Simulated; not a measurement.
```sh
dft run in.yaml --threads 2 --pin off --events-out ev --progress --plain --max-ram 4352MiB
```

```yaml
crystal:
  periodic: [false, false, false]
  atoms:
    - {symbol: C, position_ang: [0.139513, -0.241828, 0.319505]}
    - {symbol: Si, position_ang: [-1.184628, 0.560765, -0.521295]}
    - {symbol: S, position_ang: [1.016980, 0.683517, -1.084872]}
    - {symbol: H, position_ang: [1.239692, -0.247863, -2.060549]}
basis:
  gaussian: {orbitals: "def2-TZVPPD.json"}
total_charge: -1
hamiltonian: {xc: pbe, dispersion: d4}
```

Describe the molecule in this file.

The species is CHSSi(-). This geometry has C1 symmetry. Coordination, clear cases only: 1 S trigonal pyramidal.

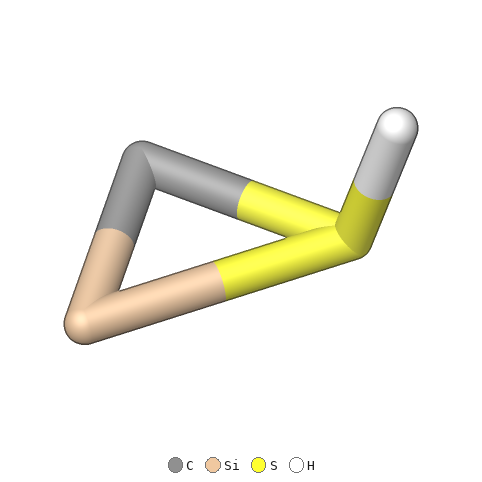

Cost: the PBE-D4/def2-TZVPPD run behind this (4 atoms in its input) took 1.6 s of wall time on 2 threads of Arm Neoverse V1. The host was shared, so the time is rough. The program was a development build.
